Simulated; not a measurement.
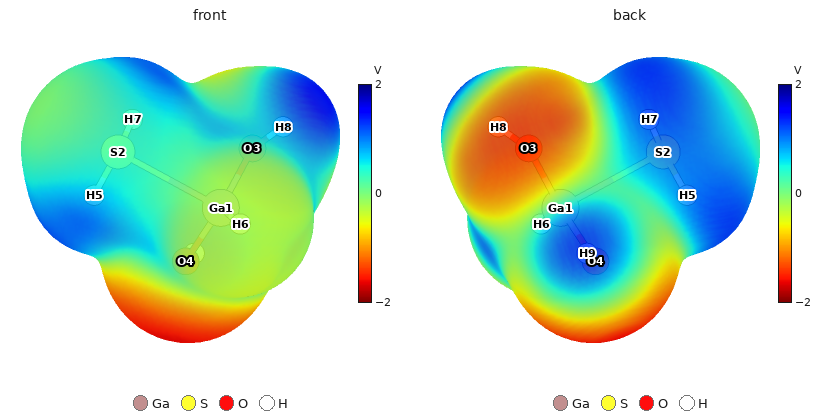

*GaH₅O₂S. The electrostatic potential painted on the density surface at 0.001 e/bohr³, seen from the front and from behind; the colour scale runs from red (negative) to blue (positive).*

The product side of a reaction path; geometry: PBE0-D4/def2-TZVP.

These are results of RKS PBE0-D4/def2-TZVPP, not measurements.

| atom | x (Å) | y (Å) | z (Å) |
| --- | --- | --- | --- |
| Ga | -0.1244 | -0.3362 | 0.8375 |
| S | 0.3837 | 1.9081 | -0.5283 |
| O | 1.1472 | -1.3041 | -0.0116 |
| O | -1.7176 | -0.5332 | 0.0125 |
| H | -0.8473 | 1.7443 | -1.0448 |
| H | -0.0268 | 0.1419 | 2.3132 |
| H | 0.9486 | 1.1039 | -1.4456 |
| H | 1.9131 | -1.5080 | 0.5271 |
| H | -1.6764 | -1.2168 | -0.6600 |

Where is the surface potential most negative and most positive?

Answer. The most negative region (about −1.6 V) lies over O4, the most positive (about +1.5 V) over H8. O4 is a likely acceptor of a hydrogen bond.

Cost: the PBE0-D4/def2-TZVPP run behind this (9 atoms in its input) needed 2.3 s (wall time) on 4 threads of Arm Neoverse V2. Command: `dft run in.yaml --threads 4 --pin off --events-out ev --progress --plain --max-ram 9574MiB`. The host was shared with other jobs. The program was a development build.
